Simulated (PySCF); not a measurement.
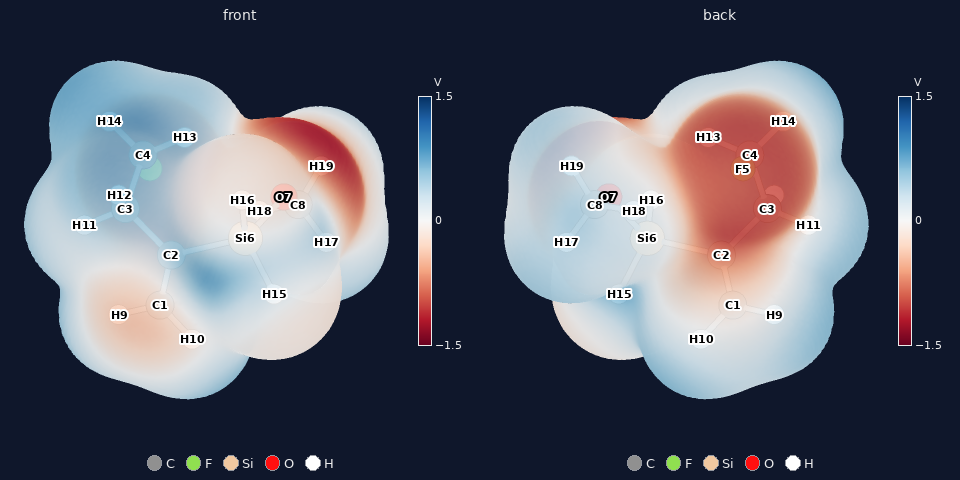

*C$_{5}$H$_{11}$FOSi. The molecular electrostatic potential painted on the density surface at 0.001 e/bohr³, seen from the front and from behind; red is negative and blue positive.*

Geometry: GFN2-xTB.

Theory: PBE0/pcSseg-1, SCF density, gas phase, non-relativistic in PySCF.

```yaml
atoms:
  - { symbol: C, position_ang: [-0.3356, -1.2957, -1.6462] }
  - { symbol: C, position_ang: [-0.4371, -0.9877, -0.3601] }
  - { symbol: C, position_ang: [-1.7546, -0.5166, 0.1978] }
  - { symbol: C, position_ang: [-1.6791, 0.9281, 0.6791] }
  - { symbol: F, position_ang: [-1.3818, 1.7693, -0.3703] }
  - { symbol: Si, position_ang: [1.0604, -1.0500, 0.8083] }
  - { symbol: O, position_ang: [1.6862, 0.4223, 1.0895] }
  - { symbol: C, position_ang: [2.1094, 1.3872, 0.1692] }
  - { symbol: H, position_ang: [-1.1722, -1.2300, -2.3269] }
  - { symbol: H, position_ang: [0.5934, -1.6299, -2.0779] }
  - { symbol: H, position_ang: [-2.5361, -0.5949, -0.5625] }
  - { symbol: H, position_ang: [-2.0350, -1.1334, 1.0543] }
  - { symbol: H, position_ang: [-0.8885, 1.0646, 1.4218] }
  - { symbol: H, position_ang: [-2.6397, 1.2668, 1.0817] }
  - { symbol: H, position_ang: [2.0424, -1.9512, 0.1980] }
  - { symbol: H, position_ang: [0.6848, -1.3866, 2.1759] }
  - { symbol: H, position_ang: [2.9797, 1.0341, -0.3883] }
  - { symbol: H, position_ang: [1.3129, 1.6284, -0.5379] }
  - { symbol: H, position_ang: [2.3807, 2.2842, 0.7270] }
```

Question: Describe the electrostatic potential map.

Answer: The most negative region (about −1.2 V, or −28 kcal/mol for a unit charge) lies over O7, the most positive (about +0.8 V, or +18 kcal/mol for a unit charge) over C4, Si6, H12 and H14. O7 is a likely acceptor of a hydrogen bond.

Question: What dipole moment does the calculation give?

Answer: Its dipole moment is 0.95 D.

Run time: the PBE0/pcSseg-1 NMR shielding run behind this (19 atoms in its input) took 34 s of wall time on one thread of Arm Neoverse V2, with a peak memory of 0.88 GiB. The host was shared, so the time is rough.
